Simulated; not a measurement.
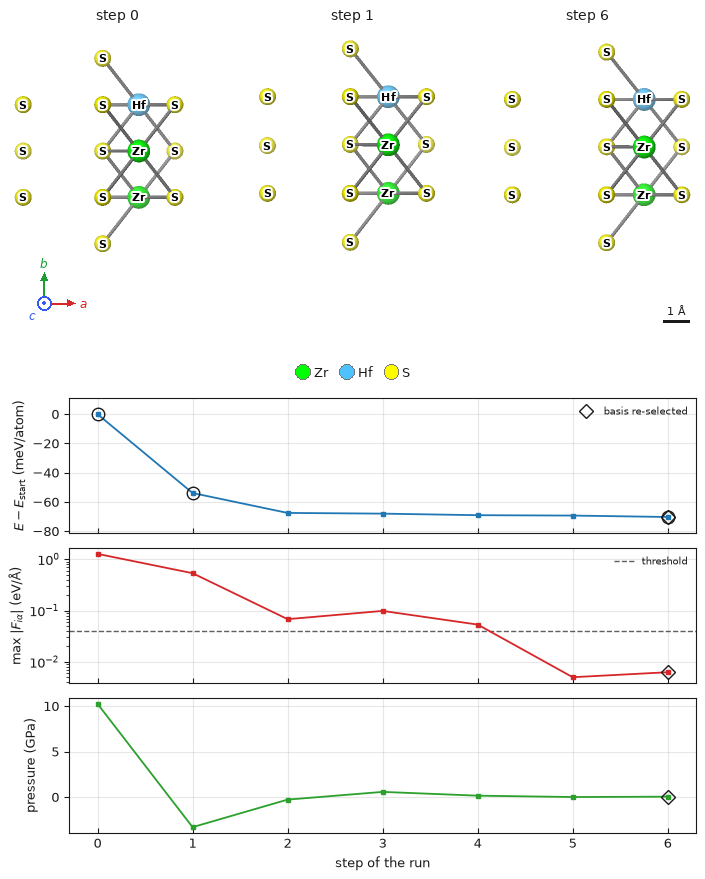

Frames of a relaxation of a crystal of HfZr$_{3}$S$_{8}$ (a generated structure, set up in C2/m) (coarse preliminary run), marked on the history of the run. Style: ball-and-stick. Shown: the atoms within 4.2 Å of the atom that moves most (axes of the conventional cell (2 times the calculation's cell)), along the c axis. Lengths and directions refer to the drawn axes.

The calculation used DFT PBE, scalar-relativistic, plane waves, PAW.

Input file:
```yaml
crystal:
  lattice:
    - [5.85227369, -3.57601478, 0.0]
    - [5.85227369, 3.57601478, 0.0]
    - [0.0, 0.0, 6.19383929]
  atoms:
    - { symbol: Zr, position: [0.75, 0.25, 0.0] }
    - { symbol: Zr, position: [0.25, 0.75, 0.0] }
    - { symbol: Zr, position: [0.5, 0.5, 0.5] }
    - { symbol: Hf, position: [0.0, 0.0, 0.5] }
    - { symbol: S, position: [0.38104501, 0.38104501, 0.16666667] }
    - { symbol: S, position: [0.63104501, 0.13104501, 0.66666667] }
    - { symbol: S, position: [0.88104501, 0.88104501, 0.16666667] }
    - { symbol: S, position: [0.13104501, 0.63104501, 0.66666667] }
    - { symbol: S, position: [0.11895499, 0.11895499, 0.83333333] }
    - { symbol: S, position: [0.36895499, 0.86895499, 0.33333333] }
    - { symbol: S, position: [0.61895499, 0.61895499, 0.83333333] }
    - { symbol: S, position: [0.86895499, 0.36895499, 0.33333333] }
basis:
  ecutwfc: 420
kpoints:
  mp_grid: { grid: [4, 4, 4] }
hamiltonian:
  xc: pbe
scf:
  occupations: { method: gaussian, width: 0.1 }
  lower_state_search: "off"
output:
  forces: true
  stress: true
  eigenvalues: true
relax:
  adjacent_minimum: "off"
  f_tol: 0.04
  max_steps: 70
  cell: { stress_tol: 0.4 }
```

Run as
```bash
dft run input.yaml --threads 4 --pin off --max-ram 8192MiB --backend cpu --events-out ev --progress --plain --runs-dir out
```

> What happens along the run?

The largest moves relative to the cell, 0.11 Å, are those of S6, S7, S8, S9, S10 and S12. S8 goes along [3 1 0]. Zr and Hf stay in place. Cell: a 11.705 → 13.069 Å (+11.7 %), b 7.152 → 7.354 Å (+2.8 %), c 6.194 → 6.366 Å (+2.8 %). Volume +18.0 %. Among the contacts that change: Zr3–S10 2.490 → 2.575 Å, Zr2–S10 2.490 → 2.575 Å, Hf4–S10 2.490 → 2.557 Å. The space group stays C2/m (No. 12). Over 5 accepted moves (6 points after the start) the energy falls by 70.2 meV per atom. Largest force component: 1.3 eV/Å at the start, 0.0063 eV/Å at the end. Pressure: 10.26 GPa at the start and 0.05 GPa at the end. At 1 point the geometry stayed and the basis and grid were re-selected for the new cell (energy shift of 1.0 meV per atom at most each time). The run took 59 s on 4 threads of Arm Neoverse V2 (shared host), peak memory 1.1 GiB. Energy changes below include the shifts from bases selected anew. From step 0 to 1: S atoms move most (0.03 Å), volume +14.0 %, energy −53.9 meV per atom. From step 1 to 6: S atoms move most (0.12 Å), volume +3.5 %, energy −16.4 meV per atom.
